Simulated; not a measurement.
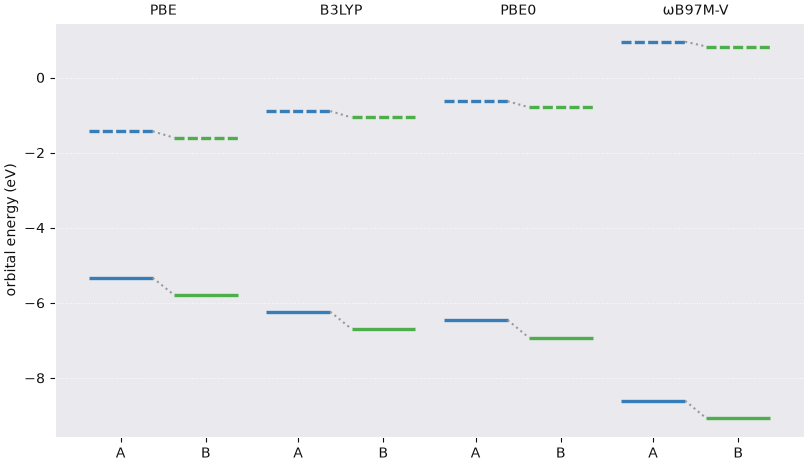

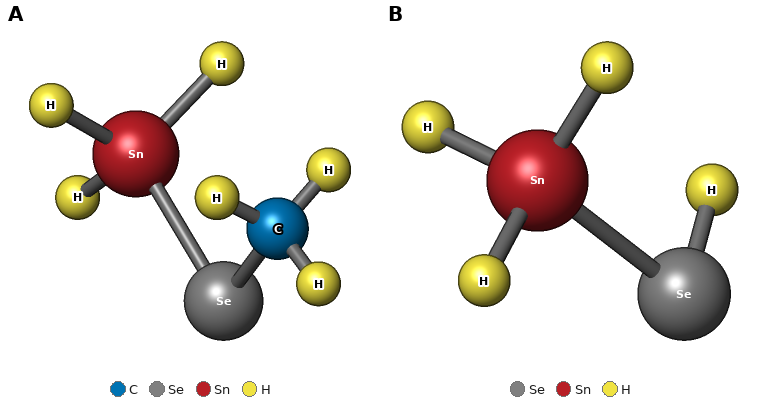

One change: A, CH₆SeSn (SMILES C[Se][SnH3]), becomes B, SnH₄Se (SMILES [SeH][SnH3]). CH₃ on Se is replaced by H. HOMO (solid) and LUMO (dashed) computed in def2-TZVPP at PBE0-D4/def2-TZVP geometries, both minima by their frequencies, gas phase. Empty levels above zero depend strongly on the basis.

Question: What does the change do to HOMO and LUMO?

Answer: PBE: the HOMO falls by 0.45 eV, the LUMO falls by 0.17 eV, and the separation goes from 3.90 to 4.19 eV. B3LYP: the HOMO falls by 0.46 eV, the LUMO falls by 0.17 eV, and the separation goes from 5.34 to 5.63 eV. PBE0: the HOMO falls by 0.47 eV, the LUMO falls by 0.16 eV, and the separation goes from 5.83 to 6.14 eV. ωB97M-V: the HOMO falls by 0.47 eV, the LUMO falls by 0.13 eV, and the separation goes from 9.56 to 9.90 eV.

Question: Do the functionals agree on the effect?

Answer: They agree on the direction for both levels; the HOMO shift lies between −0.47 and −0.45 eV and the LUMO shift between −0.17 and −0.13 eV, while the separations themselves differ by up to 5.7 eV between functionals.

Note: core potentials past krypton; spin-orbit coupling is left out, and with Sn it can shift these values.
